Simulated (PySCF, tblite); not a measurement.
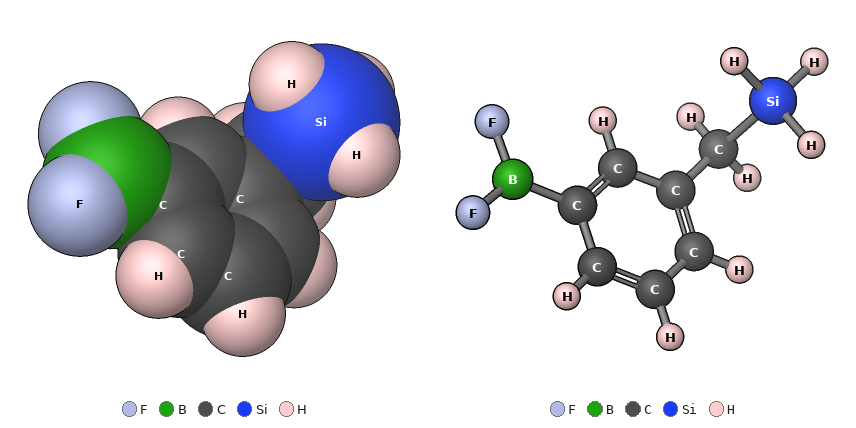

The same structure drawn twice, from different directions.

The computed structure is the end point of a GFN2-xTB optimisation. A GFN2-xTB frequency run at this geometry shows a minimum.

Question: Count the atoms of each element.

Answer: C₇H₉BF₂Si, 20 atoms: 7 carbon, 9 hydrogen, 1 boron, 2 fluorine and 1 silicon.

Question: Describe its rings.

Answer: Independent rings (smallest set): 1 of 6 members, 1 of them aromatic.

Question: Name some functional groups or characteristic bonds that it holds.

Answer: Among them: Si–H bond.

Question: How many bonds of each kind are drawn?

Answer: 7 C–C, 6 C–H, 3 Si–H, 2 B–F, 1 C–B, 1 C–Si.

Question: What is its SMILES?

Answer: FB(F)c1cccc(C[SiH3])c1

The parts below concern this one geometry. Atoms keep their numbers from picture to picture.

### Shape

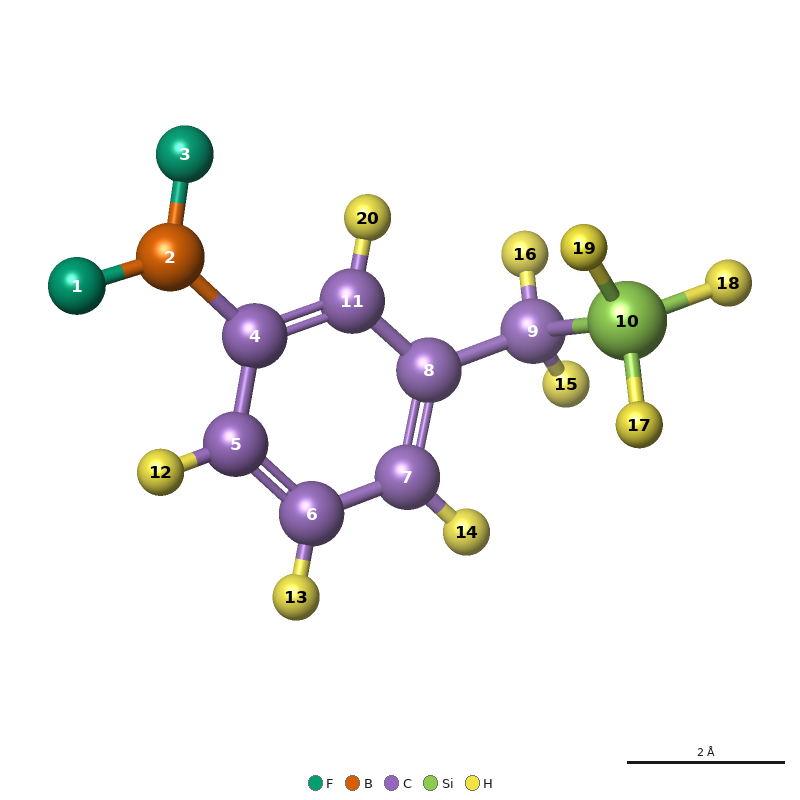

Atoms carry their numbers in the input. A GFN2-xTB frequency run at this geometry shows a minimum.

Question: How are the neighbours of atom 6 arranged?

Answer: C6 has 3 neighbours (C5 at 1.38, C7 at 1.38, H13 at 1.08 Å); the arrangement is trigonal planar.

Question: Describe the coordination of atom 9.

Answer: C9 has 4 neighbours (C8 at 1.49, Si10 at 1.91, H15 at 1.09, H16 at 1.09 Å); the arrangement is tetrahedral.

Question: How are the neighbours of atom 7 arranged?

Answer: C7 has 3 neighbours (C6 at 1.38, C8 at 1.39, H14 at 1.08 Å); the arrangement is trigonal planar.

Question: What is the geometry at C8?

Answer: C8 has 3 neighbours (C7 at 1.39, C9 at 1.49, C11 at 1.39 Å); the arrangement is trigonal planar.

Question: What is the dihedral angle F1–B2–C4–C5?

Answer: 0° in size, that is syn (eclipsed).

### Dipole moment

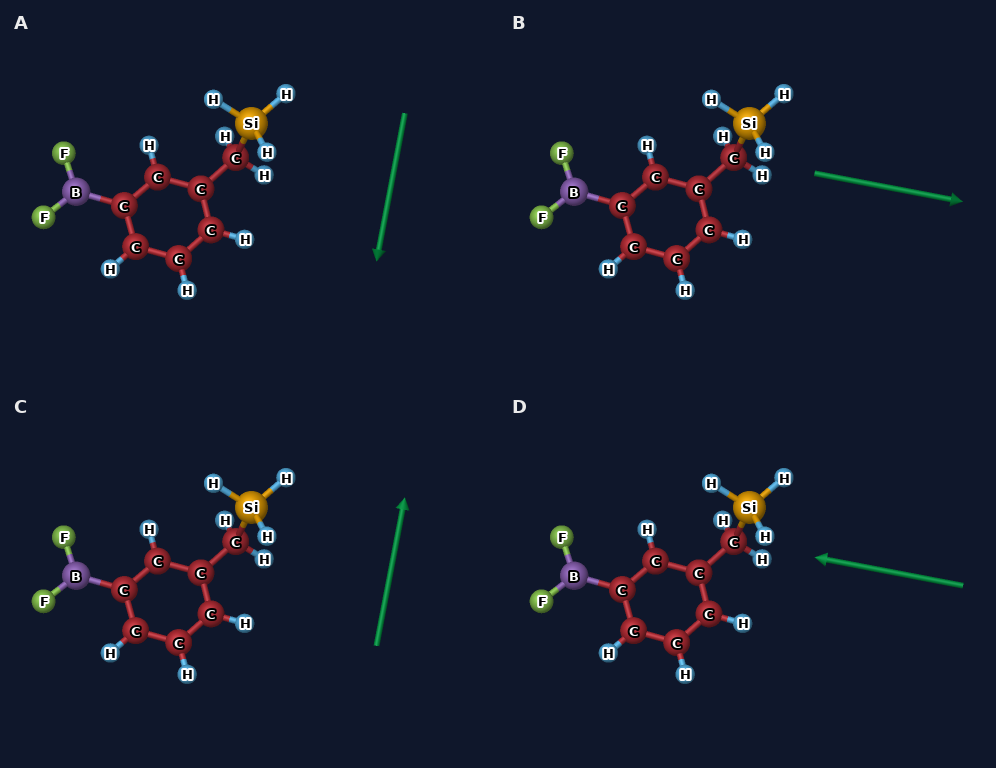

The same molecule four times, each with an arrow. A GFN2-xTB frequency run at this geometry shows a minimum. Properties computed with PBE0/pcSseg-1, gas phase (PySCF 2.14.0).

Question: Which arrow points along the dipole moment, from the negative to the positive end?

Answer: B. The dipole moment is 2.77 D.

### NMR shielding

The questions are on isotropic NMR shieldings of the H atoms. A GFN2-xTB frequency run at this geometry shows a minimum. Properties computed with GIAO PBE0/pcSseg-1 NMR shielding, non-relativistic, gas phase (PySCF 2.14.0).

Question: Which H atom is the most shielded (lowest chemical shift)?

Answer: H15 (29.36 ppm).

Question: Which H atom is the least shielded (highest chemical shift)?

Answer: H20 (23.67 ppm).

Question: How wide is the range of H shifts?

Answer: 5.69 ppm.

Give the isotropic NMR shieldings of the H atoms atom by atom.

| atom | σ (ppm) |
| --- | --- |
| H12 | 23.71 |
| H13 | 24.04 |
| H14 | 24.04 |
| H15 | 29.36 |
| H16 | 29.28 |
| H17 | 27.95 |
| H18 | 27.51 |
| H19 | 27.93 |
| H20 | 23.67 |

### Ring current

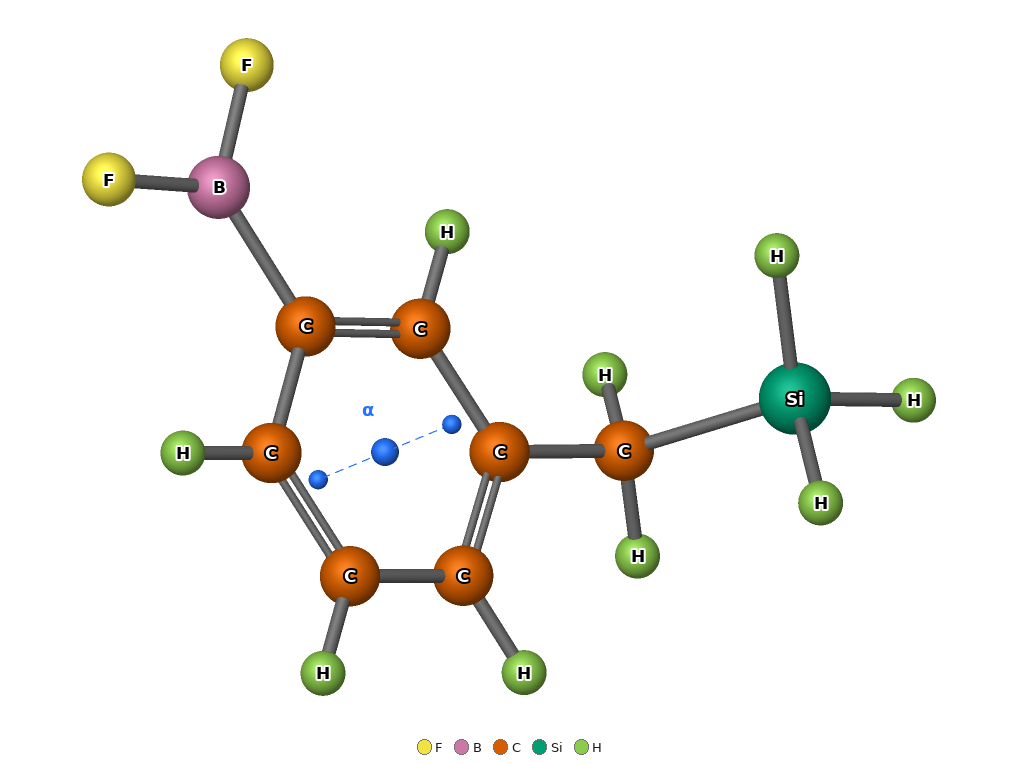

The small points mark where nucleus-independent chemical shifts (NICS) were computed: at the centre of each lettered ring and 1 Å above and below it. A GFN2-xTB frequency run at this geometry shows a minimum. Properties computed with GIAO PBE0/pcSseg-1 NMR shielding, non-relativistic, gas phase (PySCF 2.14.0).

Give NICS(0), NICS(1) and the out-of-plane component NICS(1)zz for each ring (means of the two sides).

| ring | members | NICS(0) | NICS(1) | NICS(1)zz |
| --- | --- | --- | --- | --- |
| α | C6 | −7.9 | −11.1 | −27.2 |

Values in ppm.

Question: What do the values say about the ring currents?

Answer: Ring α: diatropic, as in an aromatic ring. NICS is one index among several.

The geometry is semi-empirical. Around B, Si such bond lengths and angles can be off by a tenth of an ångström or more and by several degrees, and values that hang on the shape move with them.

Wall-clock times with 20 atoms in the input: PBE0/pcSseg-1 NMR shielding in PySCF, 2.7 min, on one thread of Intel Xeon at 2.5 GHz. The times give a sense of scale. The hosts were shared, so the times are rough.
